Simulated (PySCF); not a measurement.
## Electronic structure of C$_{4}$H$_{12}$Al$_{2}$S in real space

The calculation's input:

```
{"job": {"kind": "nmr", "xc": "PBE0", "basis": {"default": "pcSseg-1", "Al": "pcSseg-2"}}, "charge": 0, "multiplicity": 1}
Al    -1.041514    -1.464896     0.119663
C     -2.344837    -2.799551    -0.457296
C     -1.111159    -0.670092     1.906052
S      0.526794    -0.982618    -1.346172
Al     1.302917     0.988111    -0.766223
C      0.280535     2.245710     0.330181
C      3.063505     1.417535    -1.493702
H     -2.991258    -3.149656     0.362911
H     -1.847909    -3.677346    -0.902128
H     -2.999153    -2.382933    -1.242384
H     -1.973516     0.014083     1.994180
H     -0.214015    -0.104192     2.197222
H     -1.271642    -1.465194     2.654801
H      0.338047     3.255363    -0.111792
H     -0.781924     1.987314     0.452311
H      0.716469     2.325192     1.341561
H      3.397856     2.439363    -1.255252
H      3.820122     0.713321    -1.108327
H      3.067924     1.303937    -2.591005
```

Launched as:

```sh
OMP_NUM_THREADS=1 python probes_run.py task.json out
```

Geometry: PBE0-D3(BJ)/def2-SVP.

Method: PBE0/pcSseg-1 Al:pcSseg-2, SCF density, gas phase, non-relativistic in PySCF 2.14.0.

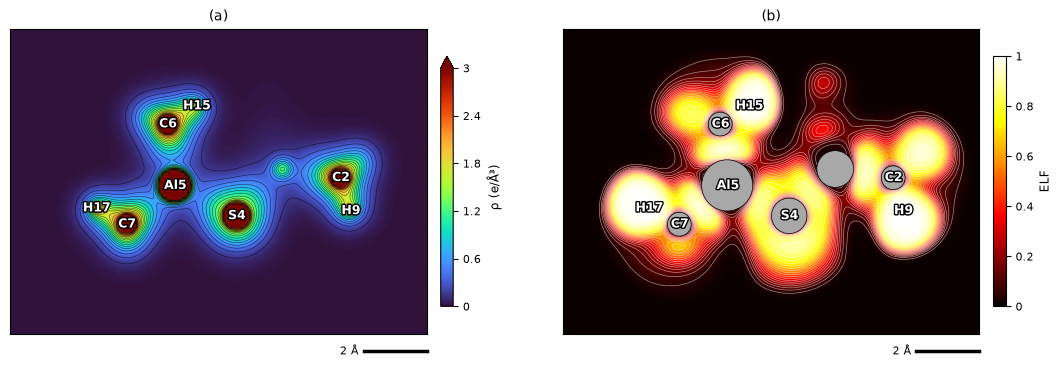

Figure 1. (a) electron density; (b) electron localisation function on the plane of atoms Al5, C7 and H17. Grey discs cover the atomic cores in the ELF map.

> What do the fields say about this system?

- Atoms in the plane: C, S, Al and H.
- C–Al (1.96 Å): ρ is about 0.74 e/Å³ halfway; the ELF peaks at about 0.95 between the atoms, as expected for a shared but strongly polarised pair.
- Al–S (2.20 Å): ρ is about 0.68 e/Å³ halfway; the ELF peaks at about 0.90 in the valence shell of S, 1.0 Å from its nucleus, and is about 0.90 at the midpoint.
- C–H (1.10 Å): the density is about 1.9 e/Å³ at the midpoint; the ELF climbs to about 1 towards the hydrogen, as it does in any bond to H (an ordinary covalent bond to hydrogen).
- The ELF also peaks beside S4, away from the bonds: lone-pair regions.

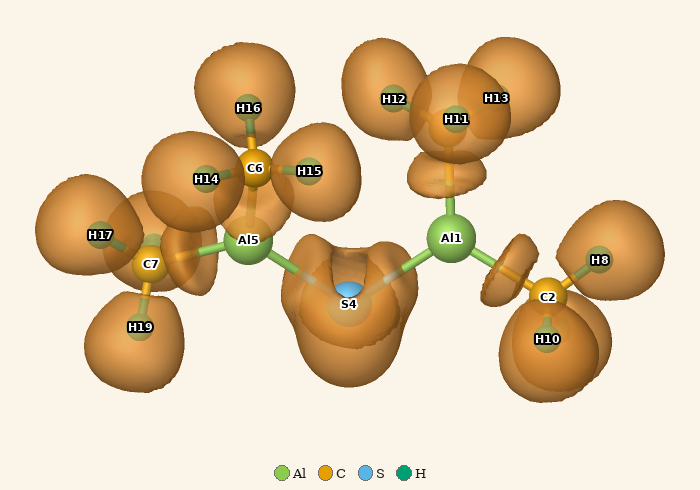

Figure 2. Isosurface of the electron localisation function at 0.8 (orange), seen at a tilt. Only the valence region is drawn (cores and ρ < 0.01 e/Å³ removed).

> Describe the localisation domains.

At this value the surface marks out four regions between bonded Al–C atoms (shared pairs), twelve regions around hydrogen nuclei and one region on S in which the atom's valence shell and bonds are merged. Profiles from the grid: C–Al (1.95 Å): the ELF peaks at about 0.95 between the atoms (a polar covalent bond).

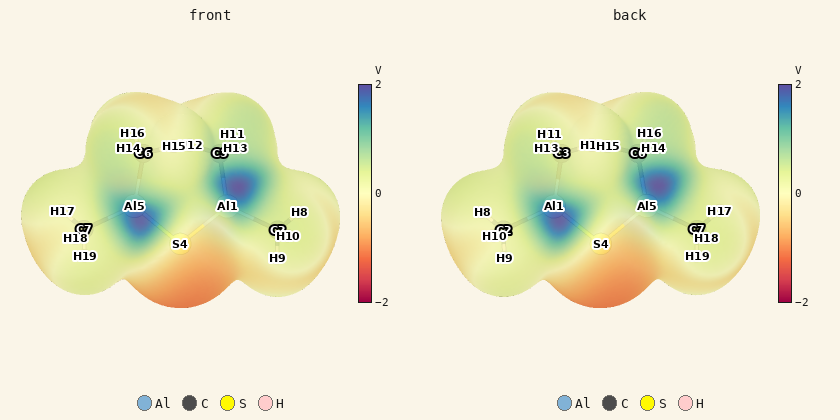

Figure 3. The molecular electrostatic potential painted on the density surface at 0.001 e/bohr³, seen from the front and from behind; the colour scale runs from red (negative) to blue (positive).

> Describe the electrostatic potential map.

The most negative region (about −1.0 V) lies over S4, the most positive (about +1.9 V) over Al1 and Al5.

The PBE0/pcSseg-1 Al:pcSseg-2 NMR shielding run behind this (19 atoms in its input) needed 53 s (wall time) on one thread of Arm Neoverse V1, with a peak memory of 1.2 GiB. The host was shared, so the time is rough.
